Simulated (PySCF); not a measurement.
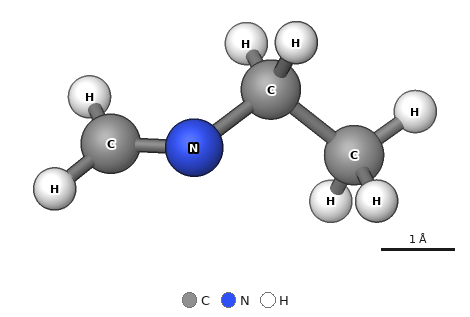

Fig. 1: The input geometry (ball-and-stick view, seen on its broad side).

**NMR shielding calculation of C$_{3}$H$_{7}$N**

System: C$_{3}$H$_{7}$N.
Method: GIAO BP86/ANO-RCC-VDZP NMR shielding, non-relativistic, gas phase (PySCF 2.14.0).

The geometry comes from this level: GFN2-xTB. It belongs to a series of runs on one base structure; here: BP86/ANO-RCC-VDZP; level_shift 0.2. Figures and captions count atoms from 1; the log counts them from 0 in places.

The program's output
```
final grid: 82224 points
cycle   1  E = -173.2656392523  dE =  2.086e-01  |g| = 3.685e-01  |ddm| = 4.452e+00
cycle   2  E = -173.2484360730  dE =  1.720e-02  |g| = 5.055e-01  |ddm| = 8.531e-01
cycle   3  E = -173.2993347886  dE = -5.090e-02  |g| = 1.281e-01  |ddm| = 2.491e-01
cycle   4  E = -173.3035430943  dE = -4.208e-03  |g| = 3.638e-02  |ddm| = 1.083e-01
cycle   5  E = -173.3039125822  dE = -3.695e-04  |g| = 4.764e-03  |ddm| = 4.801e-02
cycle   6  E = -173.3039214237  dE = -8.841e-06  |g| = 3.144e-03  |ddm| = 1.150e-02
cycle   7  E = -173.3039234592  dE = -2.036e-06  |g| = 1.219e-03  |ddm| = 3.691e-03
cycle   8  E = -173.3039237617  dE = -3.025e-07  |g| = 3.088e-04  |ddm| = 1.119e-03
cycle   9  E = -173.3039237810  dE = -1.933e-08  |g| = 7.247e-05  |ddm| = 3.865e-04
cycle  10  E = -173.3039237827  dE = -1.650e-09  |g| = 2.447e-05  |ddm| = 1.402e-04
cycle  11  E = -173.3039237829  dE = -2.553e-10  |g| = 6.759e-06  |ddm| = 6.051e-05
level shift removed, Fock matrix diagonalised once more
converged SCF energy = -173.3039237829

GIAO shielding tensors (ppm)
atom      isotropic    diamagn.    paramagn.     s11        s22        s33       span
  0 C       41.154     251.229    -210.076    -43.088     51.174    115.376    158.464
  1 N     -131.313     320.329    -451.642   -475.096   -168.382    249.540    724.635
  2 C      123.036     242.903    -119.867     98.154    111.819    159.135     60.981
  3 C      167.226     239.538     -72.311    155.238    162.651    183.789     28.551
  4 H       24.422      30.949      -6.527     23.349     24.022     25.896      2.547
  5 H       23.599      32.582      -8.984     20.529     24.654     25.613      5.084
  6 H       28.511      32.405      -3.894     25.903     28.058     31.573      5.670
  7 H       27.543      30.317      -2.775     25.010     26.621     30.997      5.987
  8 H       31.064      30.680       0.384     27.715     29.483     35.995      8.280
  9 H       30.458      28.955       1.503     27.226     28.246     35.902      8.676
 10 H       30.073      29.501       0.572     27.134     28.219     34.866      7.732
```

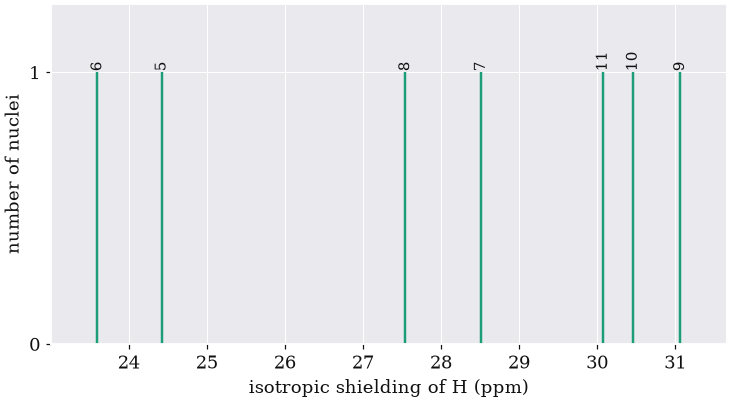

Fig. 2: Isotropic shieldings of the hydrogen nuclei in this fixed geometry, labelled by atom number; shielding grows to the right, so chemical shift grows to the left. The least shielded is H6 (23.6 ppm), the most shielded H9 (31.1 ppm).

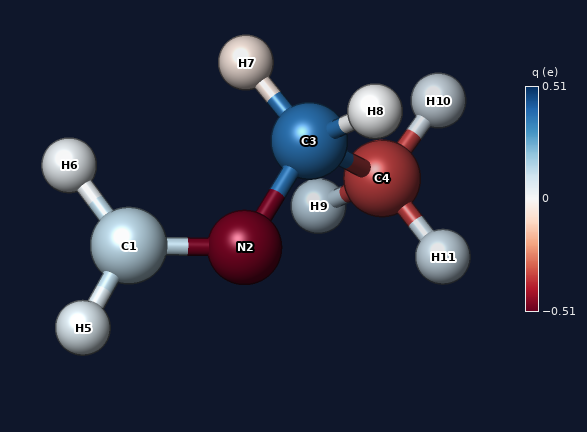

Fig. 3: ESP-fitted charges, as the colour of each atom (ball-and-stick view, seen at a tilt; atoms are numbered from 1 in the order of the input). By element: C −0.35 to +0.38, N −0.49 and H −0.05 to +0.12 e.

The run was set up as follows.

Input file
```
{"job": {"kind": "nmr", "xc": "BP86", "basis": "ANO-RCC-VDZP", "pop": true, "scf": {"level_shift": 0.2}}, "charge": 0, "multiplicity": 1}
C      1.909652    -0.086236    -0.274020
N      0.925340     0.454466     0.272637
C     -0.278192    -0.286697     0.505027
C     -1.447721     0.412356    -0.183634
H      2.799365     0.503881    -0.439348
H      1.941217    -1.134459    -0.599617
H     -0.202101    -1.333635     0.163856
H     -0.447016    -0.281326     1.586678
H     -1.313321     0.397052    -1.262692
H     -2.380177    -0.089390     0.061095
H     -1.501622     1.446661     0.144053
```

The first line tells a small driver script what to run in PySCF; the rest is the geometry in Å.

Launched with:
```bash
OMP_NUM_THREADS=1 python <driver script> task.json out
```

Summary

- outcome: converged
- total energy: −173.303924 hartree
- HOMO: −5.70 eV
- LUMO: −1.21 eV
- dipole moment: 1.15 D
- isotropic shielding, C: 41.2 to 167.2 ppm
- isotropic shielding, N: −131.3 ppm
- isotropic shielding, H: 23.6 to 31.1 ppm
- hardware: 1 CPU thread, shared host
- wall time: 24 s
- peak memory: 0.45 GiB

Notes

Settings noted for this run: BP86/ANO-RCC-VDZP; level_shift 0.2.

Hardware used: one thread of Intel Xeon Platinum 8488C. The machine was shared with other jobs.
